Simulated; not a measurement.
# Vibrational modes of TiSeS

A single layer of TiSeS with a hexagonal cell, 3.0 Å from its lowest to its highest nuclei. The arrows show how the atoms move in two of the vibrations at the zone centre; half a period later all arrows turn round. Modes computed with PBEsol by linear response (a plane-wave cutoff of 420 eV and 15 × 15 × 1 k-points).

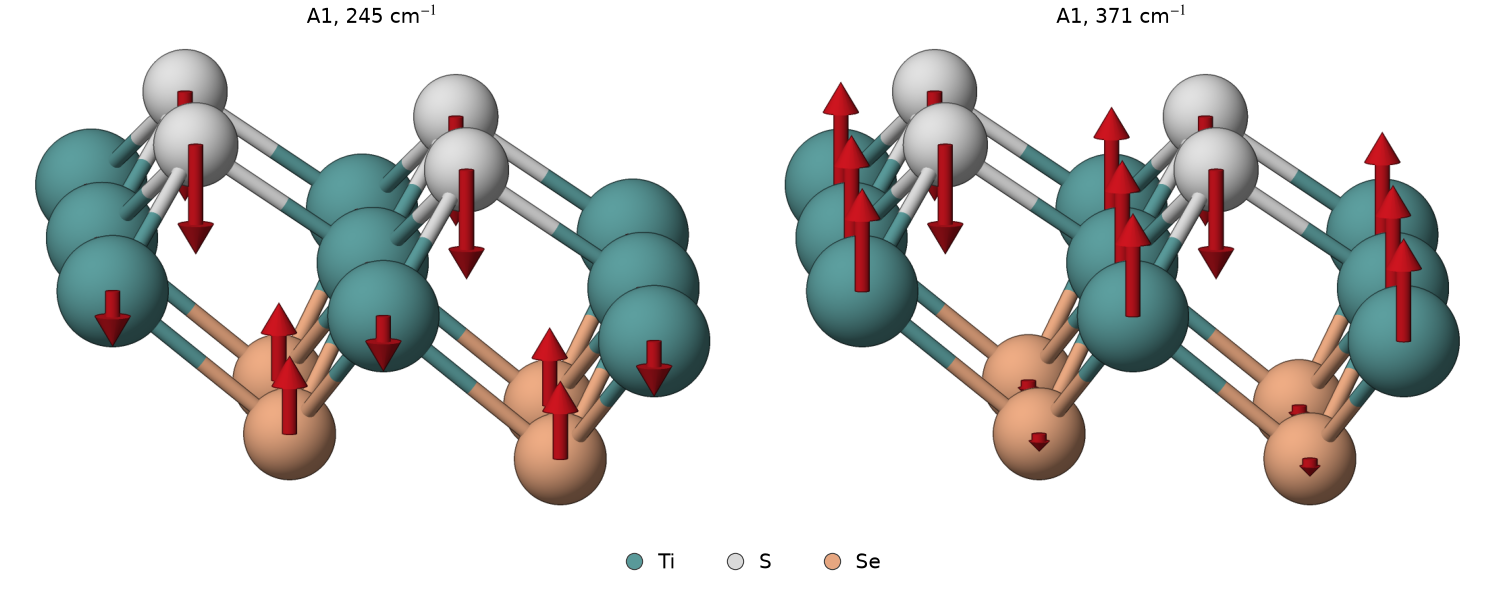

- The A1 mode at 245 cm⁻¹: Se has 48 % of the kinetic energy.
- The A1 mode at 371 cm⁻¹: Ti has 55 % of the kinetic energy.

Run time: 36 s on 8 threads of Intel Xeon Platinum 8581C at 2.10GHz (Emerald Rapids), shared host (DFPT phonons, PBEsol, TiSeS, 3 atoms, k-mesh 15×15×1, cutoff 420 eV).
